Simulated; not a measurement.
# Calculations on BH₄OBr

## 1. Relaxation

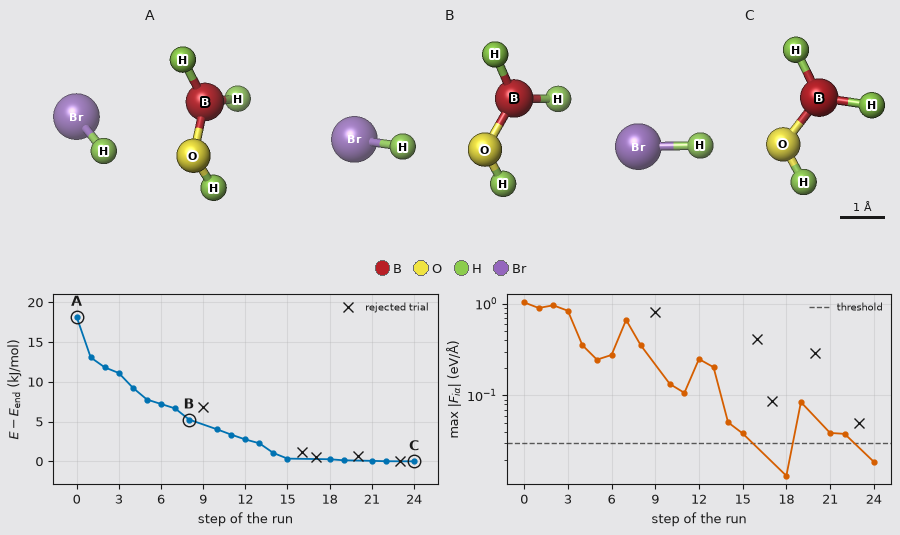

Frames of a relaxation of BH4OBr, marked on the history of the run. A ball-and-stick model, seen at a tilt.

The run was meant to prepare an end point of a later path (reaction) calculation, from a guessed geometry; whether the relaxed structure still is that end point isn't judged here.

Level of theory: RKS PBE/def2-SVP.

Input file:
```yaml
crystal:
  periodic: [false, false, false]
  atoms:
    - { symbol: B, position_ang: [-0.080398, -0.220952, 0.114032] }
    - { symbol: O, position_ang: [-0.074393, -0.435067, 1.486014] }
    - { symbol: H, position_ang: [-0.972749, -0.602825, 1.831016] }
    - { symbol: H, position_ang: [1.004592, -0.044273, -0.39812] }
    - { symbol: H, position_ang: [-1.120951, -0.283587, -0.516773] }
    - { symbol: Br, position_ang: [0.154319, 2.924809, 0.870135] }
    - { symbol: H, position_ang: [0.337881, 1.717596, 1.753495] }
basis:
  gaussian: { orbitals: def2-SVP }
hamiltonian:
  xc: pbe
relax:
  f_tol: 0.03
  max_steps: 50
output:
  orbitals: {}
```

Run as
```bash
dft run input.yaml --threads 1 --pin off --max-ram 2048MiB --backend cpu --events-out ev --progress --plain --runs-dir out
```

Describe the path.

The energy falls by 18.2 kJ/mol in 19 accepted moves (24 points after the start). Largest force component: 1 eV/Å at the start, 0.019 eV/Å at the end. The line search rejected the trial steps at points 9, 16, 17, 20, 23 of the run, counted from 0. The forces were under the threshold at step 18 (counted from 0), but the run went on from there. The largest move after the best rigid fit is that of H5, 1.43 Å. Largest moves by element: H 1.43 Å, Br 1.22 Å, O 0.82 Å, B 0.35 Å. Among the contacts that change: Br6–H7 1.507 → 1.453 Å, B1–O2 1.389 → 1.364 Å. Bond angles that change, for instance: B1–O2–H3 111.8° → 113.9°. From step 0 to 8: Br6 moves most (0.73 Å), energy −12.9 kJ/mol. From step 8 to 24: H5 moves most (0.90 Å), energy −5.26 kJ/mol.

```csv
step,"E − E(0), kJ/mol","largest force component, eV/Å",note
0,0.00,1.0316,
1,-5.10,0.8972,
2,-6.35,0.9595,
3,-7.06,0.8373,
4,-8.92,0.3525,
5,-10.40,0.2455,
6,-10.96,0.2763,
7,-11.52,0.6649,
8,-12.92,0.3533,
9,-11.33,0.8163,rejected
10,-14.16,0.1335,
11,-14.82,0.1068,
12,-15.42,0.2493,
13,-15.91,0.2034,
14,-17.13,0.0510,
15,-17.83,0.0386,
16,-17.06,0.4154,rejected
17,-17.69,0.0867,rejected
18,-17.91,0.0133,
19,-18.04,0.0847,
20,-17.50,0.2922,rejected
21,-18.11,0.0391,
22,-18.16,0.0382,
23,-18.10,0.0505,rejected
24,-18.18,0.0190,
```

Limits of the set-up: the start holds two separate molecules, 2.2 Å apart at their closest, whose relative position is a soft coordinate and is computed without a dispersion correction.

## 2. Relaxation

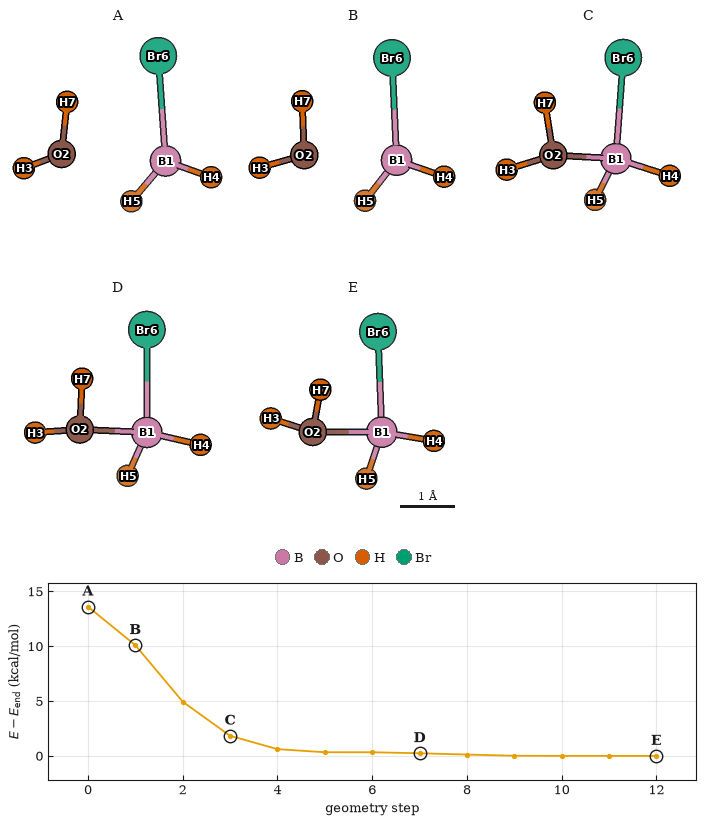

Frames of a relaxation of BH4OBr, marked on the history of the run. Style: ball-and-stick. Shown at a tilt.

The run was meant to prepare an end point of a later path (reaction) calculation, from a guessed geometry; whether the relaxed structure still is that end point isn't judged here.

All numbers below come from RKS PBE/def2-SVP. Set-up: no spin polarisation; force threshold 0.03 eV/Å; at most 50 steps.

Describe the path.

Answer. After 12 geometry steps the energy has fallen by 13.6 kcal/mol. The largest force component goes from 0.95 to 0.015 eV/Å. The largest move after the best rigid fit is that of H3, 0.58 Å. By element the largest moves are H 0.58 Å, O 0.54 Å, B 0.43 Å, Br 0.31 Å. Among the contacts that change: B1–O2 2.594 → 1.655 Å, O2–Br6 3.364 → 2.881 Å, B1–Br6 2.007 → 2.026 Å, B1–H4 1.207 → 1.216 Å. New bonds form, among them: B1–O2 (2.59 → 1.65 Å). Bond angles that change, for instance: H4–B1–H5 127.1° → 119.1°, H4–B1–Br6 116.2° → 112.5°. The run took 45 s on 1 thread of Arm Neoverse N1 (shared host), peak memory 0.14 GiB. From step 0 to 1: O2 moves most (0.19 Å), energy −3.52 kcal/mol. From step 1 to 3: B1 moves most (0.36 Å), energy −8.26 kcal/mol. From step 3 to 7: H atoms move most (0.23 Å), energy −1.59 kcal/mol. From step 7 to 12: H7 moves most (0.29 Å), energy −0.24 kcal/mol.

Limits of the set-up: the start holds two separate molecules, 2.6 Å apart at their closest, whose relative position is a soft coordinate and is computed without a dispersion correction.

## 3. Path

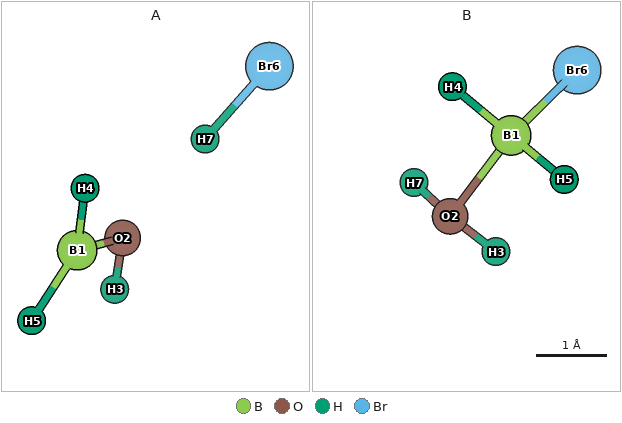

The two relaxed end points of a path for BH$_{4}$OBr. The picture is a ball-and-stick view, seen from a free direction.

All numbers below come from RKS PBE/def2-SVP.

Settings: 5 movable images; climbing image; force threshold 0.03 eV/Å; iteration limit 60.

Start:
```xyz
7

B    -0.1188   -0.5319   -0.0432
O    -0.4330    0.2109    1.0562
H    -1.1287   -0.1847    1.6146
H     0.7406   -0.0797   -0.7710
H    -0.6921   -1.5886   -0.2491
Br    0.6666    3.2784    1.9558
H     0.2138    1.9513    1.5765
```

End:
```xyz
7

B    -0.0130    0.3501    0.0491
O    -0.1384   -0.1284    1.6280
H    -1.0107    0.2100    1.9323
H     1.1259    0.0546   -0.2574
H    -0.9395   -0.2123   -0.5022
Br   -0.2857    2.3538    0.1731
H     0.5096    0.4278    2.1169
```

**What barrier does the band find between them, and by what path?**

Forward barrier 0.65 eV, backward barrier 0.57 eV, with image 4 at the top; the reaction energy is +0.08 eV. Breaking: Br6–H7 (1.45 → 1.64 at the top → 2.85 Å). Forming: B1–Br6 (4.37 → 2.43 at the top → 2.03 Å), O2–H7 (1.93 → 1.34 at the top → 0.98 Å). The band converged in 14 iterations. The largest component of the band force went from 8 to 0.029 eV/Å. The climbing image converged on the top of the path. Its vibrational analysis gives one imaginary mode (815i cm⁻¹), as a transition state must have.

Energies of the converged images:

| image | path (Å) | E (eV) |
| --- | --- | --- |
| 0 | 0.00 | 0.000 |
| 1 | 0.80 | 0.021 |
| 2 | 1.59 | 0.069 |
| 3 | 2.39 | 0.159 |
| 4 | 3.19 | 0.646 |
| 5 | 3.95 | 0.097 |
| 6 | 4.71 | 0.079 |

The geometry at the top of the path:

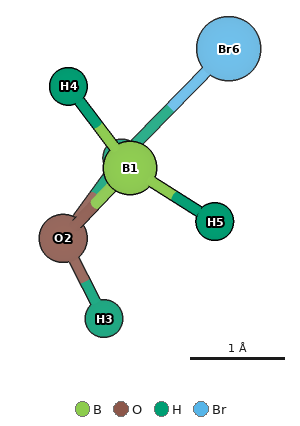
